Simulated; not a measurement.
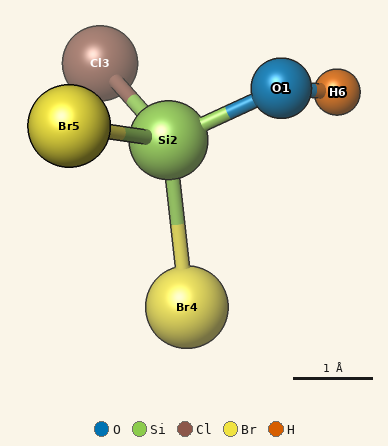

Figure 1. The structure as given in the input (ball-and-stick view, seen at a tilt; atoms are numbered from 1 in the order of the input).

**What a change does: single-point calculation on SiHBr2ClO**

System: SiHBr2ClO, SMILES O[Si](Cl)(Br)Br.
Method of run A: RKS wB97M-V/def2-SVP.

The geometry comes from this level: PBE0-D4/def2-TZVP. Text and figures count atoms from 1; the logs count them from 0 in places.

**The input, run A**
```yaml
crystal:
  periodic: [false, false, false]
  atoms:
    - {symbol: O, position_ang: [-0.771812, 0.353932, 1.054196]}
    - {symbol: Si, position_ang: [0.194955, 0.064287, -0.211361]}
    - {symbol: Cl, position_ang: [1.885275, -0.909512, 0.363239]}
    - {symbol: Br, position_ang: [-0.824531, -1.184702, -1.709720]}
    - {symbol: Br, position_ang: [0.709491, 2.010675, -1.056783]}
    - {symbol: H, position_ang: [-1.151378, -0.398681, 1.514228]}
basis:
  gaussian: {orbitals: def2-SVP}
hamiltonian: {xc: {name: wB97M-V}}
output: {orbitals: {seedname: orbitals}}
```

Hardware: 4 CPU threads, shared host.

**Output (run A)**
```
Functional definition: wB97M-V
  parameter omega = 0.3/bohr
  parameter cx = 0.15
  parameter cx01 = 1.007
  parameter cx10 = 0.259
  parameter css00 = 0.443
  parameter css04 = -1.437
  parameter css10 = -4.535
  parameter css20 = -3.390
  parameter css43 = 4.278
  parameter cos00 = 1.000
  parameter cos10 = 1.358
  parameter cos20 = 2.924
  parameter cos21 = -8.812
  parameter cos60 = -1.390
  parameter cos61 = 9.142
  parameter b = 6.0
  parameter c = 0.01
  gx(w, u) = 1 - cx + cx01*u + cx10*w
  gss(w, u) = css00 + css04*u^4 + css10*w + css20*w^2 + css43*w^4*u^3
  gos(w, u) = cos00 + cos10*w + (cos20 + cos21*u)*w^2 + (cos60 + cos61*u)*w^6
  exchange = spin_sum(e_x_unif_sr(omega)*gx(b97_w, b97_u_x)) + cx*exact_x_sr(omega) + exact_x_lr(omega)
  correlation = spin_sum(e_c_pw_mod_same_spin*gss(b97_w, b97_u_same))
      + integral(e_c_pw_mod_opposite_spin*gos(b97_w_opposite, b97_u_opposite)) + vv10(b, c)
1112 factors; integrals over basis functions are off by at most 7.1e-4 eV
240 factors; integrals over basis functions are off by at most 5.1e-6 eV
mean field evaluation 1: about -162523.6459 eV, gradient 4.4e1 eV
mean field evaluation 2: about -162523.2129 eV, gradient 4.9e1 eV
mean field evaluation 4: about -162527.3496 eV, gradient 1.3e0 eV
mean field evaluation 8: about -162527.3717 eV, gradient 1.5e-2 eV
mean field -162527.37167645 eV, -5972.7707441005 hartree, gradient 7.4e-5 eV, S^2 0.000000; 0 other end points of the search recorded, 0 dependent functions left out
reference -162527.37170926 eV, -5972.7707453060 hartree; 55, 55 occupied and 64, 64 virtual orbitals, 1112 factors
Total energy: -162527.37170926 eV, -5972.7707453060 hartree
```

For run B the input was changed thus:
```diff
-  gaussian: {orbitals: def2-SVP}
+  gaussian: {orbitals: "def2-QZVPP.json"}
```

How does run B compare with run A?

The total energy of run B is 699.3 kcal/mol lower, which measures the change of settings and not a stability. The HOMO goes from −10.71 to −10.87 eV. The LUMO goes from 1.69 to 1.01 eV. The basis functions go from 119 to 405.

**Output (run B)**
```
Functional definition: wB97M-V
  parameter omega = 0.3/bohr
  parameter cx = 0.15
  parameter cx01 = 1.007
  parameter cx10 = 0.259
  parameter css00 = 0.443
  parameter css04 = -1.437
  parameter css10 = -4.535
  parameter css20 = -3.390
  parameter css43 = 4.278
  parameter cos00 = 1.000
  parameter cos10 = 1.358
  parameter cos20 = 2.924
  parameter cos21 = -8.812
  parameter cos60 = -1.390
  parameter cos61 = 9.142
  parameter b = 6.0
  parameter c = 0.01
  gx(w, u) = 1 - cx + cx01*u + cx10*w
  gss(w, u) = css00 + css04*u^4 + css10*w + css20*w^2 + css43*w^4*u^3
  gos(w, u) = cos00 + cos10*w + (cos20 + cos21*u)*w^2 + (cos60 + cos61*u)*w^6
  exchange = spin_sum(e_x_unif_sr(omega)*gx(b97_w, b97_u_x)) + cx*exact_x_sr(omega) + exact_x_lr(omega)
  correlation = spin_sum(e_c_pw_mod_same_spin*gss(b97_w, b97_u_same))
      + integral(e_c_pw_mod_opposite_spin*gos(b97_w_opposite, b97_u_opposite)) + vv10(b, c)
1987 factors; their error is unknown
270 factors; integrals over basis functions are off by at most 3.7e-5 eV
mean field evaluation 1: about -162553.4658 eV, gradient 5.0e1 eV
mean field evaluation 2: about -162552.2535 eV, gradient 5.8e1 eV
mean field evaluation 4: about -162557.4734 eV, gradient 1.4e0 eV
mean field evaluation 8: about -162557.4780 eV, gradient 3.4e-2 eV
mean field evaluation 16: about -162557.6963 eV, gradient 6.4e-5 eV
mean field -162557.69628159 eV, -5973.8851527846 hartree, gradient 1.8e-5 eV, S^2 0.000000; 0 other end points of the search recorded, 0 dependent functions left out
reference -162557.69632937 eV, -5973.8851545405 hartree; 55, 55 occupied and 350, 350 virtual orbitals, 1987 factors
Total energy: -162557.69632937 eV, -5973.8851545405 hartree
```

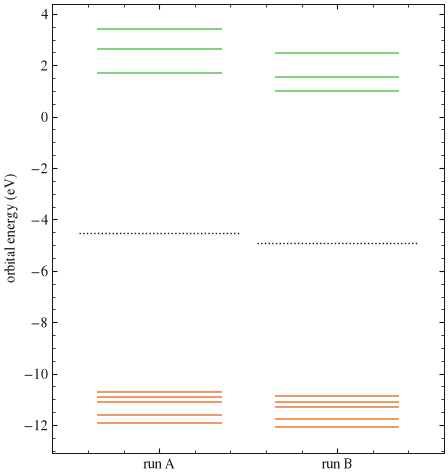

Figure 2. The five highest filled and three lowest empty orbital energies of the two runs; the dotted lines part filled from empty levels. The HOMO–LUMO gap is 12.40 eV in run A and 11.89 eV in run B.

**The two runs side by side**

| quantity | run A | run B |
| --- | --- | --- |
| outcome | converged | converged |
| total energy (hartree) | −5972.770745 | −5973.885155 |
| HOMO (eV) | −10.71 | −10.87 |
| LUMO (eV) | 1.69 | 1.01 |
| basis functions | 119 | 405 |
| wall time (shared host) | 2.8 s | 13 s |
